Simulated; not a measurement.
# Single-point calculation, with input and output: HfF3

HfF3, multiplicity 2, computed with BLYP/def2-SVP, UKS, core potentials def2-SVP.

The geometry was optimised with PBE0/def2-SVP.

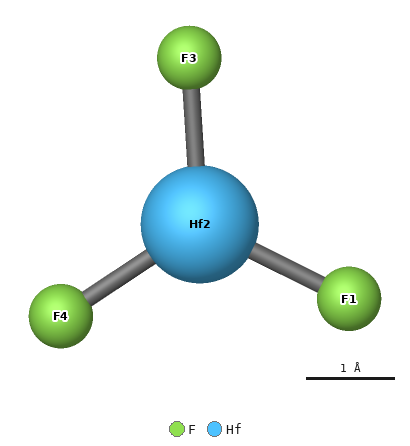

**Figure 1.** The structure (ball-and-stick view, seen on its broad side; atoms are numbered from 1 in the order of the input). Sticks mark near contacts. Bond lengths as drawn: F–Hf 1.91 Å.

Input file:
```yaml
crystal:
  periodic: [false, false, false]
  atoms:
    - {symbol: F, position_ang: [-0.798173, -0.222787, 1.783308]}
    - {symbol: Hf, position_ang: [-0.405526, 0.244187, -0.024916]}
    - {symbol: F, position_ang: [-0.995012, -0.879657, -1.450168]}
    - {symbol: F, position_ang: [0.575832, 1.835447, -0.407954]}
basis:
  gaussian: {orbitals: def2-SVP}
magnetization: {spin_polarized: true, initial_magnetization: 1}
hamiltonian: {xc: {name: BLYP}}
```

Command:
```bash
dft run molecule.yaml --threads 1 --pin off --max-ram 3480MiB --events-out events.jsonl --progress --plain --runs-dir runs
```

What the program printed:
```
Functional definition: BLYP
  name "BLYP"
  parameter beta = 0.0042
  parameter a = 0.04918
  parameter b = 0.132
  parameter c = 0.2533
  parameter d = 0.349
  exchange = b88_x(beta = beta)
  correlation = lyp_c(a = a, b = b, c = c, d = d)
758 factors; their error is unknown
mean field evaluation 1: about -9449.5716 eV, gradient 4.5e1 eV
mean field evaluation 2: about -9339.0495 eV, gradient 1.8e2 eV
mean field evaluation 4: about -9455.9010 eV, gradient 4.4e0 eV
mean field evaluation 8: about -9455.9249 eV, gradient 1.0e-1 eV
mean field evaluation 16: about -9455.9250 eV, gradient 1.4e-6 eV
mean field -9455.92498769 eV, -347.4988338416 hartree, gradient 1.3e-6 eV, S^2 0.750739; 0 other end points of the search recorded, 0 dependent functions left out
reference -9455.92532699 eV, -347.4988463105 hartree; 20, 19 occupied and 54, 55 virtual orbitals, 758 factors
Total energy: -9455.92532699 eV, -347.4988463105 hartree
```

Results in brief:

| quantity | value |
| --- | --- |
| outcome | converged |
| total energy | −347.498846 hartree |
| basis functions | 74 |
| ⟨S²⟩ | 0.751 |
| SCF solution under orbital rotations | stable |
| hardware | 1 thread of Arm Neoverse N1, 98 GiB of memory available, shared host |
| wall time | 4.8 s |
| peak memory | 0.13 GiB |
